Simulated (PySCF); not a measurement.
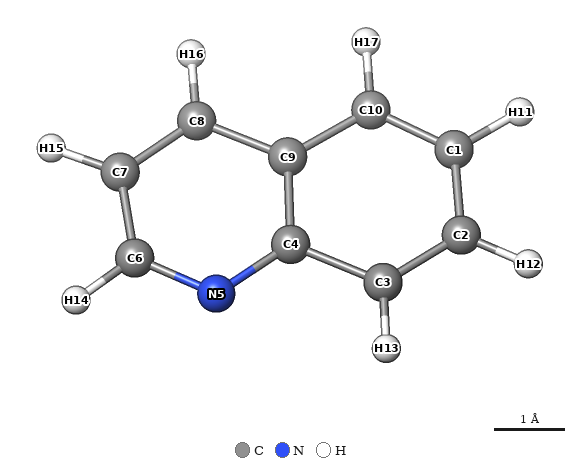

This is the input geometry for a relaxation of C₉H₇N. Style: ball-and-stick. Shown from a free direction.

The start comes from GFN2-xTB. Its atoms were then displaced at random by about 0.01 Å.

The calculation used PySCF, PBE0-D3(BJ)/def2-SVP geometry optimisation, gas phase.

```xyz
17

C    -2.2403    0.7637    0.0054
C    -2.3822   -0.6078   -0.1448
C    -1.2837   -1.3975   -0.1921
C     0.0539   -0.8187   -0.0855
N     1.0959   -1.6365   -0.1394
C     2.2790   -1.0915   -0.0380
C     2.5253    0.2817    0.1139
C     1.4546    1.1314    0.1592
C     0.1368    0.5945    0.0846
C    -1.0328    1.3727    0.1140
H    -3.1638    1.3916    0.0387
H    -3.3538   -1.0427   -0.2144
H    -1.3607   -2.4557   -0.3033
H     3.0997   -1.7841   -0.0725
H     3.5220    0.6450    0.1856
H     1.5649    2.2084    0.2854
H    -0.9312    2.4573    0.2133
```

Q: Where does the relaxation end?

A: After 6 geometry steps the energy has fallen by 4.44 kcal/mol. The largest moves after the best rigid fit, 0.050 Å, are those of C1 and H14. Largest moves by element: C 0.050 Å, H 0.049 Å, N 0.013 Å. Among the contacts that change: C3–C4 1.461 → 1.418 Å, C4–N5 1.326 → 1.357 Å, C7–H15 1.063 → 1.092 Å, C1–C2 1.387 → 1.415 Å. Among the angles between lasting bonds that change: C2–C1–C10 122.9° → 120.3°, N5–C4–C9 124.8° → 122.5°. Cost: 93 s on 1 thread of Intel(R) Xeon(R) Platinum 8488C (shared host).

Final geometry:

```xyz
17

C    -2.2756    0.7983    0.0070
C    -2.3938   -0.6040   -0.1426
C    -1.2726   -1.3987   -0.1873
C     0.0212   -0.8264   -0.0846
N     1.1016   -1.6459   -0.1331
C     2.2919   -1.1082   -0.0374
C     2.5254    0.2811    0.1147
C     1.4454    1.1275    0.1659
C     0.1387    0.5901    0.0663
C    -1.0353    1.3837    0.1093
H    -3.1765    1.4155    0.0408
H    -3.3860   -1.0545   -0.2231
H    -1.3336   -2.4823   -0.3022
H     3.1467   -1.7950   -0.0799
H     3.5479    0.6571    0.1886
H     1.5757    2.2070    0.2827
H    -0.9376    2.4665    0.2250
```
